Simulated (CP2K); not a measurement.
Consider dicyanamide at its PBE geometry (Å).

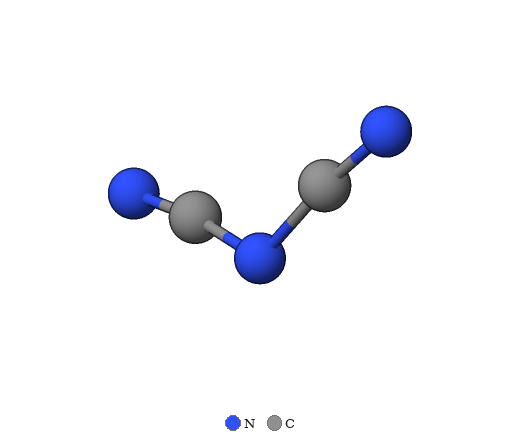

The molecule (nitrogen blue, carbon grey).

```xyz
5

N    -2.2006   -0.6797    0.0221
C    -1.1419   -0.1721   -0.1431
N    -0.0459    0.4891   -0.4297
C     1.1357    0.2387    0.0847
N     2.2528    0.1240    0.4661
```

Method: CP2K XAS_TDP, all-electron GAPW, PBEh(45%), aug-cc-pVTZ, TDA, no relativity.

Q: Where do the N K-edge lines lie, and how strong are they?

Leading lines: N1 395.47 eV and N3 398.82 eV. The leading line of an atom is its first one with 35 % of the strongest within 2.5 eV of its lowest line over the strength cut. 

The first six lines of each atom computed with a strength over 0.0015:

```csv
atom,energy (eV),states,"strength, one atom"
"N1 (bonded to C), 2 alike",395.47,1,0.0512
,396.06,1,0.0470
,397.71,1,0.0026
,398.55,1,0.0017
,399.03,1,0.0017
,399.81,1,0.0041
N3 (bonded to 2 C),397.74,1,0.0032
,398.66,1,0.0064
,398.82,1,0.0176
,398.90,1,0.0069
,398.97,2,0.0027
,399.86,1,0.0338
```

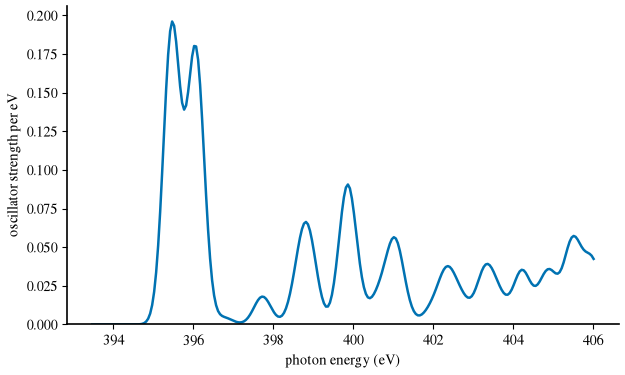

All atoms added, broadened by 0.5 eV.

Lines are vertical, at one geometry, with no vibrational structure. Without a correction of the core level, line positions, and the gaps between valence and Rydberg lines, follow the share of exact exchange. At this level such K lines come out 3 to 6 eV under measured ones. These values hold no scalar relativity, about 0.2 eV for N 1s. Rydberg lines, and the discretised continuum above threshold, depend on the basis and the box. The ion (charge -1) is isolated, with no counter-ion or solvent. In an isolated anion many lines lie above the ionisation threshold and are held only by the finite basis.

Cost of the run (CP2K, core-level spectrum, PBEh(45%), all-electron, C2N3, 5 atoms, charge -1, basis aug-cc-pVTZ): 36 s of wall time on 2 threads of Arm Neoverse V1, shared host.

[Banner, clock and machine lines of the logs are left out without a mark of their own.]

[Logs are printed without paths, hosts, clocks, repeated set-up lines and the standing remarks that a program may print on its own settings, such as how far it seeks lower states.]

[Hosts, paths, dates, database ids (printed as entryN), source tags and the programs' standing remarks are cut or masked in the printed files.]
